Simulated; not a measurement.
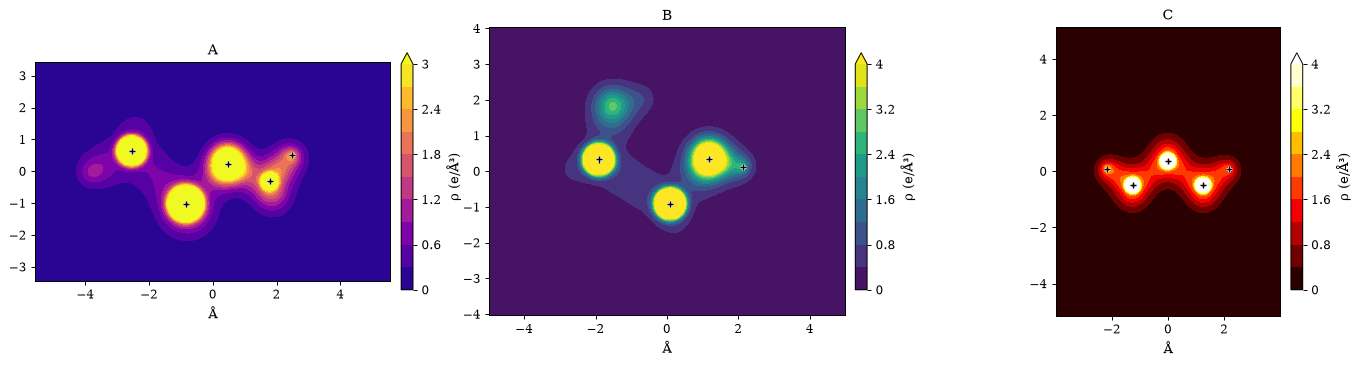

The electron density of 3 systems, each on a plane through atoms (crosses mark nuclei in the plane).

The calculation used RKS PBE0-D4/def2-TZVPP.

System 1: C₃H₉In (SMILES C[CH](C)[InH2]), the plane of atoms C2, C1 and H7. Geometry: PBE0-D4/def2-TZVP; core potentials replace the inner electrons of In.

```yaml
atoms:
  - { symbol: C, position_ang: [0.2941, 0.7069, -1.2737] }
  - { symbol: C, position_ang: [-0.2964, -0.2691, -0.2646] }
  - { symbol: C, position_ang: [-1.2148, 0.4483, 0.7170] }
  - { symbol: In, position_ang: [1.2840, -1.3186, 0.8113] }
  - { symbol: H, position_ang: [-0.4999, 1.2518, -1.8016] }
  - { symbol: H, position_ang: [0.9255, 1.4581, -0.7882] }
  - { symbol: H, position_ang: [0.9018, 0.2091, -2.0351] }
  - { symbol: H, position_ang: [-0.8755, -1.0273, -0.8003] }
  - { symbol: H, position_ang: [-0.6713, 1.1874, 1.3148] }
  - { symbol: H, position_ang: [-1.7092, -0.2381, 1.4108] }
  - { symbol: H, position_ang: [-2.0066, 0.9924, 0.1847] }
  - { symbol: H, position_ang: [1.4275, -3.0445, 0.8461] }
  - { symbol: H, position_ang: [2.4407, -0.3564, 1.6789] }
```

System 2: FH₅O₂Si₂, the plane of atoms O1, Si2 and Si3. Geometry: PBE0-D4/def2-TZVP.

```xyz
10

O    -1.5184    0.5141   -0.7382
Si   -0.9308   -0.2099    0.6391
Si    1.3701   -0.1753    0.1550
O     1.4762    0.0438   -1.4618
F     2.0476    1.0433    0.9432
H    -2.4612    0.6689   -0.8111
H    -1.4725   -1.5914    0.7929
H    -1.3158    0.5542    1.8590
H     2.1672   -1.3748    0.4954
H     0.7207    0.4760   -1.8707
```

System 3: CH₇AsOSi (SMILES CO[AsH][SiH3]), the plane of atoms O2, As3 and Si4. Geometry: PBE0-D4/def2-TZVP.

```
atom    x (Å)    y (Å)    z (Å)
   C   0.1936   2.1899  -0.1280
   O  -0.2830   0.8735   0.0295
  As   0.9925  -0.3622   0.3719
  Si  -0.5602  -2.1549   0.3315
   H  -0.6763   2.8492  -0.1670
   H   0.7606   2.3082  -1.0607
   H   0.8320   2.5035   0.7080
   H   1.4011  -0.6469  -1.0842
   H  -1.3638  -2.1253   1.5797
   H  -1.4569  -2.0744  -0.8484
   H   0.2258  -3.4177   0.2883
```

> Which map belongs to which system?

Panel A is system 3, CH₇AsOSi: the plane holds C, O, As, Si and H. C–O (1.41 Å): ρ at the midpoint is about 2 e/Å³, with its minimum of 1.8 e/Å³ about 0.5 Å from C. Panel B is system 2, FH₅O₂Si₂: the plane holds O, Si and H. Si–O (1.66 Å): ρ is about 1.1 e/Å³ halfway. Panel C is system 1, C₃H₉In: the plane holds C and H. C–C (1.52 Å): ρ is about 1.7 e/Å³ halfway.

Cost: 3 timed runs behind this (PBE0-D4/def2-TZVPP single point; inputs of 10 to 13 atoms) took 1.9 to 8 s of wall time each, on 2 to 4 threads (processor not recorded). Launch command of the longest: `dft run in.yaml --threads 2 --pin off --events-out ev --progress --plain --max-ram 32768MiB --backend cpu`. The program was a development build.
